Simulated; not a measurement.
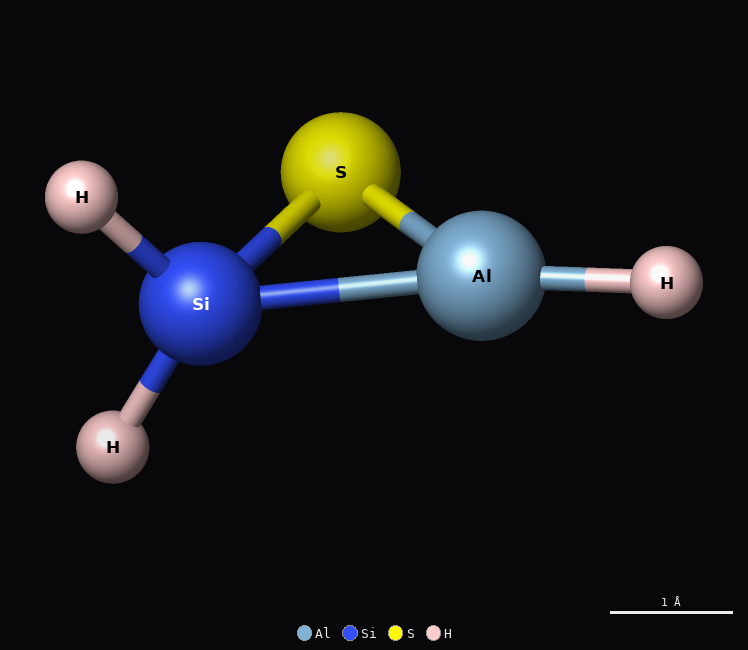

Starting geometry of the run.

The calculation was set up as follows.

```yaml
crystal:
  periodic: [false, false, false]
  atoms:
    - {symbol: Al, position_ang: [-1.021736, -0.745368, -0.595012]}
    - {symbol: Si, position_ang: [0.854449, 0.186327, 0.397591]}
    - {symbol: S, position_ang: [-0.918079, 1.374855, -0.142191]}
    - {symbol: H, position_ang: [-2.078317, -1.714965, -1.239595]}
    - {symbol: H, position_ang: [2.076217, 0.627536, -0.325152]}
    - {symbol: H, position_ang: [1.129667, 0.207515, 1.858259]}
basis:
  gaussian: {orbitals: def2-SVP}
hamiltonian: {xc: {name: r2SCAN}, dispersion: d4}
md: {timestep: 1 fs, n_steps: 20, ensemble: nve, temperature: 300, initial_velocities: maxwell_boltzmann, seed: 488}
```

Command:

```sh
dft run in.yaml --threads 2 --pin off --events-out ev --progress --plain --max-ram 4352MiB
```

What the program printed (its end):

```
mean field -25349.20046940 eV, -931.5659349452 hartree, gradient 2.7e-5 eV, S^2 0.000000; 1 other end points of the search recorded, 0 dependent functions left out
the calculation of the forces begins
reference -25349.20047962 eV, -931.5659353210 hartree; 23, 23 occupied and 46, 46 virtual orbitals, 768 factors
md step    20: t =    20.00 fs  T =    87.9 K  F+E_penalty+E_count = -25349.23115904 eV  E_kin = 0.045440 eV  conserved = -25349.18571862 eV  (28 SCF iters, 3 dispersion substeps)
Total energy: -25349.23116927 eV, -931.5670631446 hartree
Atom 0 at    -1.012361    -0.774604    -0.607286 Å, force     0.341115     1.164727     0.573979 eV/Å
Atom 1 at     0.883516     0.159784     0.418745 Å, force     0.039076     0.391046    -0.547501 eV/Å
Atom 2 at    -0.957732     1.424575    -0.148228 Å, force     0.739590    -1.136598     0.078928 eV/Å
Atom 3 at    -2.118481    -1.660289    -1.210313 Å, force    -0.316732    -0.383687    -0.232964 eV/Å
Atom 4 at     2.120266     0.492929    -0.423758 Å, force    -0.515714    -0.023932     0.308635 eV/Å
Atom 5 at     1.326175     0.228227     1.858728 Å, force    -0.287335    -0.011555    -0.181077 eV/Å
Dipole moment:     0.035602    -0.485628    -0.071150 e Å
```

The run converged.

Timing: the run behind this (6 atoms in its input) took 48 s (wall time) on 2 threads of Arm Neoverse V1. The host was shared, so the time is rough. The program was a development build.
